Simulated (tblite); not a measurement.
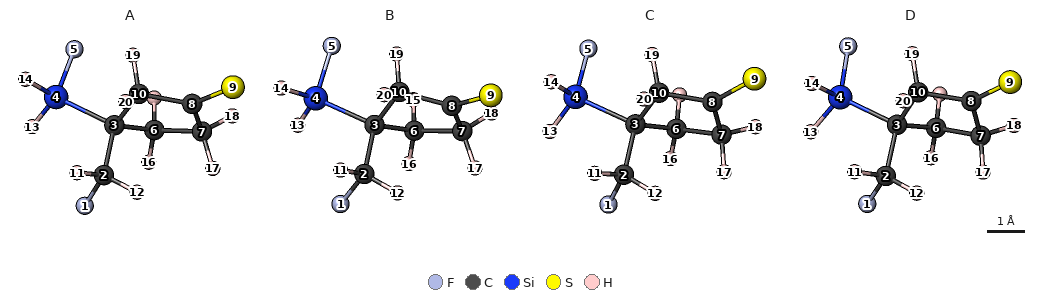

4 geometries from one relaxation of C6H10F2SSi, in shuffled order. A ball-and-stick model, seen at a tilt.

Level of theory: GFN2-xTB geometry optimisation, gas phase in tblite 0.8.0. 

Put them in the order of the run, from the start to the converged end.

D, C, A, B. They are steps 0, 7, 30, 90, at +158.7 kJ/mol, +13.8 kJ/mol, +1.99 kJ/mol relative to the last. Over 90 geometry steps the energy falls by 158.7 kJ/mol. The atom that moves furthest after the best rigid fit is S9 (0.55 Å). Largest moves by element: S 0.55 Å, H 0.54 Å, F 0.37 Å, C 0.19 Å, Si 0.15 Å. Among the contacts that change: C8–S9 1.438 → 1.618 Å, C3–Si4 1.848 → 1.914 Å, Si4–F5 1.678 → 1.614 Å, C3–C10 1.492 → 1.535 Å. Bond angles that change, for instance: C3–Si4–F5 114.2° → 104.1°, H13–Si4–H14 107.4° → 116.7°, C3–C2–H11 105.1° → 111.4°. Groups turn about C7–C8 by about 20°. Cost: 1.5 s on 1 thread of Arm Neoverse N1, with other jobs on the host.
